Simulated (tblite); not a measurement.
## C₃H₁₁BFP: frequency calculation

- system: C₃H₁₁BFP
- method: GFN2-xTB harmonic vibrations, gas phase (tblite 0.8.0)

It belongs to a series of runs on one base structure; here: phosphine turned into its BMe3 adduct.

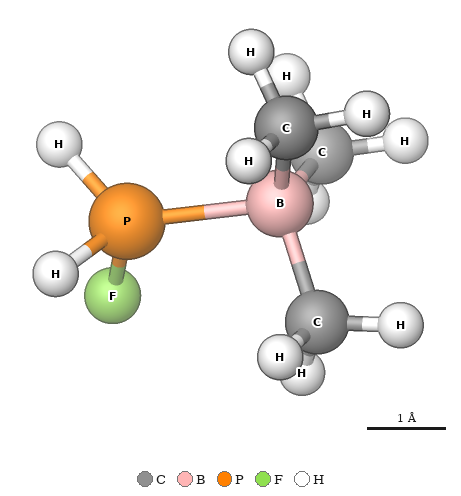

The structure as given in the input (ball-and-stick view, seen at a tilt).

Key numbers

| quantity | value |
| --- | --- |
| outcome | converged |
| total energy | −558.6577 eV |
| zero-point energy | 84.4680 kcal/mol |
| hardware | 1 CPU thread, shared host |
| peak memory | 0.18 GiB |

Input
```
{"job": {"kind": "ir", "xc": "GFN2-xTB", "basis": "xTB"}, "charge": 0, "multiplicity": 1}
C     -1.396658    -0.625827     0.693375
B     -0.194978     0.209267    -0.009414
C      0.201859     1.590704     0.741055
C     -0.293305     0.316573    -1.626013
P      1.381434    -1.016709     0.244366
F      1.076932    -2.424285    -0.470352
H     -2.341609    -0.094704     0.599153
H     -1.543402    -1.605605     0.237631
H     -1.233612    -0.783010     1.760528
H      0.384263     1.453239     1.806979
H     -0.602631     2.317405     0.655165
H      1.090063     2.059552     0.317431
H     -1.143674     0.927849    -1.920674
H      0.588872     0.776540    -2.073275
H     -0.430547    -0.656124    -2.099466
H      1.802883    -1.573282     1.449978
H      2.647112    -0.859552    -0.316379
```

The first line tells a small driver script what to run in tblite; the rest is the geometry in Å.

Command:
```bash
OMP_NUM_THREADS=1 python <driver script> task.json out
```

What the program printed
```
mode    cm-1     km/mol
  1      51.1      0.71
  2      70.7     16.65
  3      82.8      1.16
  4     149.6      0.06
  5     171.3      0.23
  6     174.6      0.02
  7     210.3      0.22
  8     239.0      1.93
  9     262.2      0.09
 10     308.5      1.73
 11     342.7     17.99
 12     357.0      0.06
 13     671.6      9.95
 14     754.4    156.91
 15     818.1      0.71
 16     822.1      7.47
 17     839.7      0.34
 18     848.6     21.51
 19     873.1     30.07
 20     877.2      2.45
 21     915.2    126.70
 22     975.4    243.20
 23    1090.2     52.53
 24    1099.6     79.01
 25    1109.1     95.04
 26    1397.2     10.24
 27    1399.8      8.21
 28    1412.8      0.60
 29    1508.3      1.29
 30    1512.1      0.93
 31    1516.7      0.07
 32    1521.8      0.75
 33    1523.6      1.19
 34    1527.8      1.58
 35    2277.9    179.56
 36    2299.6    279.06
 37    2983.9     17.35
 38    2988.7     51.25
 39    2994.7    117.20
 40    2996.7      8.82
 41    2999.6     82.77
 42    3003.0     56.46
 43    3031.7     16.78
 44    3034.6     37.01
 45    3041.9     58.71
```

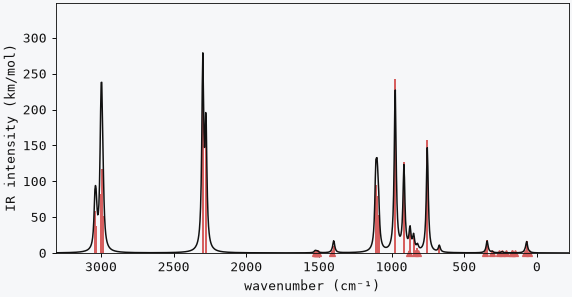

Harmonic infrared spectrum, unscaled: sticks (degenerate modes added up, dark ones marked on the axis) with a Lorentzian envelope of 16 cm⁻¹ full width, scaled to the tallest stick. 45 modes from 51 to 3042 cm⁻¹, none imaginary. The strongest line is at 2300 cm⁻¹ (279 km/mol).

The GFN2-xTB harmonic vibrations run behind this (17 atoms in its input) took 0.47 s of wall time on one thread of Intel Xeon Platinum 8488C. The machine was shared with other jobs.
